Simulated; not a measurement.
## Molecular dynamics, with input and output: CH5O (part 5 of 5)

Continued. System: CH5O, multiplicity 2. Method: UKS PBE0/def2-SVP. It belongs to a series of runs on one base structure; here: dynamics from the highest image of the converged band.

Geometry of the input (Å):
```
H  -0.8694  -0.3302  -0.4803
C  0.2145  -0.2418  0.2922
O  1.1191  0.6485  -0.2104
H  -1.6579  -0.3650  -1.0639
H  0.6176  -1.2624  0.2572
H  -0.2161  0.0071  1.2782
H  0.7923  1.5438  -0.0729
```

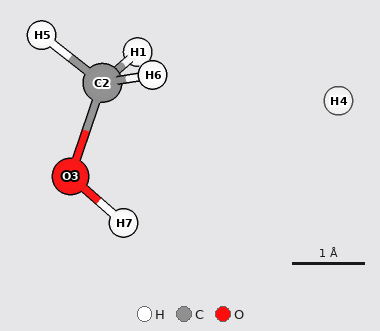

The geometry at step 176 of the log (ball-and-stick view, seen at a tilt; atoms are numbered from 1 in the order of the input).

Trajectory as extended XYZ, continued:
```
7
Properties=species:S:1:pos:R:3:forces:R:3 step=152 time_fs=76.0 energy=-3156.36139 temperature=411.6
H    -0.6269   -0.5072   -0.1230    0.9320  -0.2090   0.4268
C     0.3365   -0.2953    0.4399   -0.1902   0.9204  -0.6611
O     1.1435    0.6777   -0.2245   -0.4574  -1.1873   0.7602
H    -4.2003    0.0231   -3.3352    0.0005  -0.0001   0.0004
H     0.9798   -1.1430    0.5849    0.1885  -1.1509  -0.4291
H     0.0652   -0.0611    1.4824   -0.1581   0.6168   0.0882
H     0.6066    1.4556   -0.2269   -0.3154   1.0101  -0.1854
7
Properties=species:S:1:pos:R:3:forces:R:3 step=154 time_fs=77.0 energy=-3156.36204 temperature=412.4
H    -0.6323   -0.5269   -0.1280    1.1978  -0.0528   0.6330
C     0.3365   -0.2960    0.4453   -0.1416   0.7036  -1.0474
O     1.1463    0.6778   -0.2254   -1.1971  -0.3588   0.7938
H    -4.2440    0.0288   -3.3729    0.0004  -0.0001   0.0004
H     0.9933   -1.1418    0.5733    0.0474  -1.0210  -0.3374
H     0.0719   -0.0521    1.4837   -0.2025   0.5526   0.1589
H     0.5923    1.4667   -0.2233    0.2955   0.1765  -0.2013
7
Properties=species:S:1:pos:R:3:forces:R:3 step=156 time_fs=78.0 energy=-3156.36759 temperature=421.1
H    -0.6264   -0.5471   -0.1271    1.1770   0.0693   0.6692
C     0.3364   -0.2961    0.4499    0.2576   0.3287  -1.1436
O     1.1483    0.6776   -0.2259   -1.8033   0.3559   0.7931
H    -4.2876    0.0346   -3.4107    0.0004  -0.0001   0.0003
H     1.0071   -1.1502    0.5585   -0.2502  -0.6244  -0.2314
H     0.0768   -0.0380    1.4864   -0.1971   0.4213   0.1240
H     0.5807    1.4796   -0.2215    0.8156  -0.5507  -0.2116
7
Properties=species:S:1:pos:R:3:forces:R:3 step=158 time_fs=79.0 energy=-3156.38160 temperature=442.8
H    -0.6094   -0.5666   -0.1199    0.8813   0.1403   0.5347
C     0.3364   -0.2960    0.4536    0.8704  -0.0225  -0.9821
O     1.1493    0.6776   -0.2259   -2.0728   0.6705   0.7581
H    -4.3312    0.0403   -3.4485    0.0003  -0.0001   0.0003
H     1.0185   -1.1646    0.5415   -0.5660  -0.1375  -0.0954
H     0.0798   -0.0198    1.4903   -0.1509   0.2381  -0.0049
H     0.5767    1.4875   -0.2218    1.0378  -0.8889  -0.2108
7
Properties=species:S:1:pos:R:3:forces:R:3 step=160 time_fs=80.0 energy=-3156.40262 temperature=474.8
H    -0.5841   -0.5849   -0.1076    0.3422   0.1454   0.2438
C     0.3372   -0.2958    0.4565    1.5610  -0.1993  -0.6318
O     1.1490    0.6780   -0.2254   -1.9552   0.5109   0.6922
H    -4.3748    0.0460   -3.4862    0.0003   0.0000   0.0002
H     1.0246   -1.1803    0.5236   -0.7733   0.2791   0.0688
H     0.0814    0.0007    1.4941   -0.0846   0.0293  -0.1764
H     0.5825    1.4871   -0.2241    0.9096  -0.7653  -0.1968
7
Properties=species:S:1:pos:R:3:forces:R:3 step=162 time_fs=81.0 energy=-3156.41254 temperature=489.7
H    -0.5556   -0.6018   -0.0931   -0.3432   0.0915  -0.1453
C     0.3392   -0.2959    0.4589    2.1869  -0.1460  -0.2054
O     1.1476    0.6787   -0.2245   -1.4781  -0.0963   0.6039
H    -4.4184    0.0518   -3.5240    0.0002   0.0000   0.0002
H     1.0234   -1.1934    0.5064   -0.8048   0.5319   0.2449
H     0.0822    0.0214    1.4962   -0.0205  -0.1743  -0.3246
H     0.5967    1.4797   -0.2282    0.4594  -0.2067  -0.1736
7
Properties=species:S:1:pos:R:3:forces:R:3 step=164 time_fs=82.0 energy=-3156.39696 temperature=466.1
H    -0.5304   -0.6178   -0.0799   -0.9653   0.0324  -0.5007
C     0.3430   -0.2960    0.4611    2.5361   0.0907   0.1268
O     1.1453    0.6794   -0.2233   -0.7785  -0.9677   0.5044
H    -4.4621    0.0575   -3.5617    0.0002   0.0000   0.0002
H     1.0146   -1.2016    0.4915   -0.6457   0.5826   0.4117
H     0.0827    0.0405    1.4952    0.0248  -0.3443  -0.3934
H     0.6153    1.4704   -0.2340   -0.1716   0.6063  -0.1489
7
Properties=species:S:1:pos:R:3:forces:R:3 step=166 time_fs=83.0 energy=-3156.37639 temperature=435.2
H    -0.5142   -0.6335   -0.0714   -1.2609   0.0592  -0.6559
C     0.3488   -0.2960    0.4634    2.3699   0.3920   0.1860
O     1.1425    0.6794   -0.2217   -0.1628  -1.6435   0.3950
H    -4.5057    0.0633   -3.5995    0.0001   0.0000   0.0001
H     0.9997   -1.2043    0.4805   -0.3191   0.4282   0.5486
H     0.0835    0.0563    1.4906    0.0417  -0.4592  -0.3508
H     0.6323    1.4669   -0.2413   -0.6690   1.2234  -0.1230
7
Properties=species:S:1:pos:R:3:forces:R:3 step=168 time_fs=84.0 energy=-3156.38332 temperature=445.5
H    -0.5098   -0.6485   -0.0691   -1.1051   0.2216  -0.5351
C     0.3564   -0.2958    0.4658    1.6245   0.6425  -0.0867
O     1.1396    0.6785   -0.2200    0.0604  -1.6078   0.2555
H    -4.5493    0.0690   -3.6372    0.0001   0.0000   0.0001
H     0.9818   -1.2030    0.4747    0.1128   0.1079   0.6379
H     0.0847    0.0678    1.4827    0.0271  -0.5070  -0.1947
H     0.6431    1.4746   -0.2497   -0.7198   1.1429  -0.0771
7
Properties=species:S:1:pos:R:3:forces:R:3 step=170 time_fs=85.0 energy=-3156.40076 temperature=471.4
H    -0.5158   -0.6613   -0.0717   -0.6222   0.4664  -0.2247
C     0.3654   -0.2950    0.4682    0.5357   0.7751  -0.5654
O     1.1367    0.6767   -0.2180   -0.0811  -0.8527   0.0684
H    -4.5929    0.0747   -3.6750    0.0001   0.0000   0.0001
H     0.9650   -1.2007    0.4750    0.5419  -0.2697   0.6693
H     0.0861    0.0744    1.4729   -0.0148  -0.4882   0.0445
H     0.6474    1.4928   -0.2588   -0.3595   0.3690   0.0077
7
Properties=species:S:1:pos:R:3:forces:R:3 step=172 time_fs=86.0 energy=-3156.39164 temperature=457.7
H    -0.5277   -0.6697   -0.0765   -0.0546   0.6870   0.1155
C     0.3748   -0.2936    0.4701   -0.5154   0.7301  -1.0343
O     1.1337    0.6743   -0.2160   -0.2786   0.1102  -0.1471
H    -4.6365    0.0805   -3.7127    0.0001   0.0000   0.0001
H     0.9533   -1.2009    0.4817    0.8343  -0.5286   0.6431
H     0.0873    0.0764    1.4636   -0.0692  -0.4182   0.3055
H     0.6482    1.5145   -0.2679    0.0835  -0.5805   0.1172
7
Properties=species:S:1:pos:R:3:forces:R:3 step=174 time_fs=87.0 energy=-3156.36762 temperature=421.5
H    -0.5402   -0.6716   -0.0802    0.4155   0.8090   0.3706
C     0.3837   -0.2916    0.4712   -1.2540   0.4504  -1.3102
O     1.1306    0.6720   -0.2141   -0.2937   0.8072  -0.3489
H    -4.6801    0.0862   -3.7505    0.0001   0.0000   0.0001
H     0.9494   -1.2060    0.4945    0.8941  -0.5111   0.5652
H     0.0879    0.0744    1.4572   -0.1104  -0.3267   0.5078
H     0.6497    1.5308   -0.2758    0.3485  -1.2288   0.2155
7
Properties=species:S:1:pos:R:3:forces:R:3 step=176 time_fs=88.0 energy=-3156.36537 temperature=418.2
H    -0.5488   -0.6658   -0.0804    0.7073   0.8102   0.4956
C     0.3917   -0.2893    0.4712   -1.6146  -0.0282  -1.2851
O     1.1274    0.6702   -0.2125   -0.0579   1.0352  -0.5006
H    -4.7237    0.0920   -3.7882    0.0001   0.0000   0.0001
H     0.9540   -1.2159    0.5127    0.7269  -0.2007   0.4403
H     0.0875    0.0693    1.4555   -0.1104  -0.2453   0.5783
H     0.6544    1.5356   -0.2817    0.3486  -1.3712   0.2715
7
Properties=species:S:1:pos:R:3:forces:R:3 step=178 time_fs=89.0 energy=-3156.39133 temperature=457.6
H    -0.5508   -0.6523   -0.0760    0.7936   0.6956   0.4841
C     0.3984   -0.2870    0.4703   -1.6684  -0.5517  -0.9338
O     1.1241    0.6690   -0.2111    0.4165   0.7539  -0.5804
H    -4.7673    0.0977   -3.8260    0.0001   0.0000   0.0001
H     0.9654   -1.2275    0.5351    0.4287   0.2614   0.2740
H     0.0860    0.0619    1.4593   -0.0547  -0.1904   0.4883
H     0.6623    1.5276   -0.2850    0.0843  -0.9688   0.2677
7
Properties=species:S:1:pos:R:3:forces:R:3 step=180 time_fs=90.0 energy=-3156.41579 temperature=494.7
H    -0.5453   -0.6322   -0.0670    0.6599   0.4766   0.3408
C     0.4038   -0.2851    0.4686   -1.4990  -0.9465  -0.3131
O     1.1211    0.6682   -0.2100    1.0667   0.0512  -0.5856
H    -4.8109    0.1034   -3.8637    0.0000   0.0000   0.0000
H     0.9809   -1.2367    0.5601    0.1138   0.6879   0.0808
H     0.0841    0.0525    1.4677    0.0454  -0.1545   0.2731
H     0.6708    1.5107   -0.2858   -0.3868  -0.1147   0.2039
7
Properties=species:S:1:pos:R:3:forces:R:3 step=182 time_fs=91.0 energy=-3156.41266 temperature=490.2
H    -0.5336   -0.6077   -0.0548    0.3037   0.1704   0.0803
C     0.4080   -0.2840    0.4666   -1.1538  -1.1126   0.4610
O     1.1187    0.6674   -0.2093    1.7103  -0.7175  -0.5502
H    -4.8545    0.1092   -3.9015    0.0000   0.0000   0.0000
H     0.9976   -1.2394    0.5858   -0.1381   0.9478  -0.1172
H     0.0826    0.0417    1.4787    0.1583  -0.1166   0.0123
H     0.6756    1.4927   -0.2846   -0.8804   0.8285   0.1138
7
Properties=species:S:1:pos:R:3:forces:R:3 step=184 time_fs=92.0 energy=-3156.39616 temperature=465.4
H    -0.5191   -0.5815   -0.0419   -0.2213  -0.1850  -0.2524
C     0.4113   -0.2838    0.4650   -0.6975  -1.0385   1.2396
O     1.1173    0.6662   -0.2090    2.0328  -0.9397  -0.5412
H    -4.8981    0.1149   -3.9392    0.0000   0.0000   0.0000
H     1.0130   -1.2332    0.6105   -0.2846   0.9827  -0.2962
H     0.0826    0.0299    1.4898    0.2479  -0.0584  -0.2112
H     0.6722    1.4823   -0.2824   -1.0772   1.2389   0.0613
7
Properties=species:S:1:pos:R:3:forces:R:3 step=186 time_fs=93.0 energy=-3156.39038 temperature=456.1
H    -0.5068   -0.5570   -0.0315   -0.7466  -0.5183  -0.5569
C     0.4140   -0.2844    0.4645   -0.2910  -0.7759   1.8428
O     1.1171    0.6645   -0.2090    1.8456  -0.3044  -0.5889
H    -4.9417    0.1206   -3.9770    0.0000   0.0000   0.0000
H     1.0257   -1.2176    0.6323   -0.3045   0.7816  -0.4341
H     0.0849    0.0174    1.4990    0.2890   0.0274  -0.3416
H     0.6588    1.4832   -0.2795   -0.7924   0.7896   0.0787
7
Properties=species:S:1:pos:R:3:forces:R:3 step=188 time_fs=94.0 energy=-3156.38702 temperature=450.7
H    -0.5014   -0.5375   -0.0262   -1.0141  -0.7462  -0.6963
C     0.4164   -0.2856    0.4653   -0.1718  -0.4048   2.0849
O     1.1181    0.6627   -0.2093    1.3144   0.7777  -0.6428
H    -4.9853    0.1264   -4.0147    0.0000   0.0000   0.0000
H     1.0357   -1.1948    0.6500   -0.1911   0.3660  -0.5137
H     0.0900    0.0053    1.5050    0.2719   0.1387  -0.3572
H     0.6380    1.4914   -0.2758   -0.2092  -0.1314   0.1251
7
Properties=species:S:1:pos:R:3:forces:R:3 step=190 time_fs=95.0 energy=-3156.37596 temperature=433.8
H    -0.5055   -0.5250   -0.0275   -0.8543  -0.8267  -0.5877
C     0.4187   -0.2872    0.4679   -0.4654  -0.0069   1.8730
O     1.1198    0.6613   -0.2100    0.7440   1.6751  -0.6353
H    -5.0290    0.1321   -4.0525    0.0000   0.0000   0.0000
H     1.0438   -1.1685    0.6629    0.0309  -0.1939  -0.5302
H     0.0976   -0.0056    1.5076    0.2007   0.2658  -0.2639
H     0.6151    1.4985   -0.2710    0.3441  -0.9133   0.1440
7
Properties=species:S:1:pos:R:3:forces:R:3 step=192 time_fs=96.0 energy=-3156.36488 temperature=416.9
H    -0.5175   -0.5204   -0.0342   -0.3482  -0.7838  -0.2804
C     0.4206   -0.2887    0.4719   -1.0065   0.3236   1.2987
O     1.1220    0.6608   -0.2111    0.3219   2.0547  -0.5406
H    -5.0726    0.1379   -4.0902    0.0000   0.0000   0.0000
H     1.0523   -1.1441    0.6707    0.2769  -0.7528  -0.5013
H     0.1071   -0.0138    1.5077    0.0906   0.3917  -0.0897
H     0.5954    1.4971   -0.2648    0.6653  -1.2334   0.1132
7
Properties=species:S:1:pos:R:3:forces:R:3 step=194 time_fs=97.0 energy=-3156.36457 temperature=416.5
H    -0.5328   -0.5232   -0.0436    0.2555  -0.6713   0.0889
C     0.4217   -0.2900    0.4769   -1.4344   0.4593   0.5936
O     1.1244    0.6616   -0.2125    0.1269   1.8530  -0.3703
H    -5.1162    0.1436   -4.1280    0.0000   0.0000   0.0000
H     1.0633   -1.1268    0.6737    0.4054  -1.1083  -0.4652
H     0.1175   -0.0184    1.5070   -0.0322   0.4927   0.1151
H     0.5819    1.4842   -0.2576    0.6789  -1.0254   0.0379
7
Properties=species:S:1:pos:R:3:forces:R:3 step=196 time_fs=98.0 energy=-3156.37538 temperature=432.8
H    -0.5458   -0.5324   -0.0522    0.7411  -0.5315   0.3995
C     0.4217   -0.2909    0.4824   -1.4703   0.3106  -0.0107
O     1.1268    0.6635   -0.2142    0.1906   1.1358  -0.1557
H    -5.1598    0.1493   -4.1657    0.0000   0.0000   0.0000
H     1.0781   -1.1198    0.6722    0.2998  -1.1129  -0.4492
H     0.1276   -0.0182    1.5074   -0.1348   0.5421   0.2814
H     0.5747    1.4617   -0.2500    0.3736  -0.3440  -0.0653
7
Properties=species:S:1:pos:R:3:forces:R:3 step=198 time_fs=99.0 energy=-3156.38347 temperature=445.2
H    -0.5517   -0.5468   -0.0570    1.0061  -0.3893   0.5896
C     0.4205   -0.2916    0.4880   -1.0830  -0.0634  -0.3795
O     1.1294    0.6661   -0.2159    0.4449   0.1303   0.0610
H    -5.2034    0.1551   -4.2035    0.0000   0.0000   0.0000
H     1.0956   -1.1233    0.6664   -0.0280  -0.7907  -0.4405
H     0.1365   -0.0130    1.5104   -0.1893   0.5178   0.3405
H     0.5709    1.4362   -0.2430   -0.1507   0.5952  -0.1711
7
Properties=species:S:1:pos:R:3:forces:R:3 step=200 time_fs=100.0 energy=-3156.38639 temperature=450.4
H    -0.5482   -0.5648   -0.0563    1.0237  -0.2632   0.6389
C     0.4185   -0.2924    0.4932   -0.4255  -0.4729  -0.4824
O     1.1323    0.6688   -0.2176    0.6130  -0.6878   0.2378
H    -5.2470    0.1608   -4.2412    0.0000   0.0000   0.0000
H     1.1128   -1.1343    0.6564   -0.4397  -0.3125  -0.4011
H     0.1435   -0.0028    1.5165   -0.1870   0.4128   0.2582
H     0.5657    1.4162   -0.2377   -0.5844   1.3237  -0.2514
```

Results in brief:

- outcome: finished
- mean temperature over the second half: 450 K
- trajectory: 200 steps, 100 fs
- ensemble: nve
- temperature in the input: 300.0 K
- time step: 0.5 fs
- potential energy (last step): −3156.3864 eV
- mean-field energy (last step): −3156.3864 eV
- ⟨S²⟩ (last step): 0.750
- largest force (length of the vector) (last step): 1.469 eV/Å
- hardware: 1 thread of Arm Neoverse V2, 24 GiB of memory available, shared host
- wall time: 4.6 min
- peak memory: 0.11 GiB

So short a trajectory is not equilibrated.
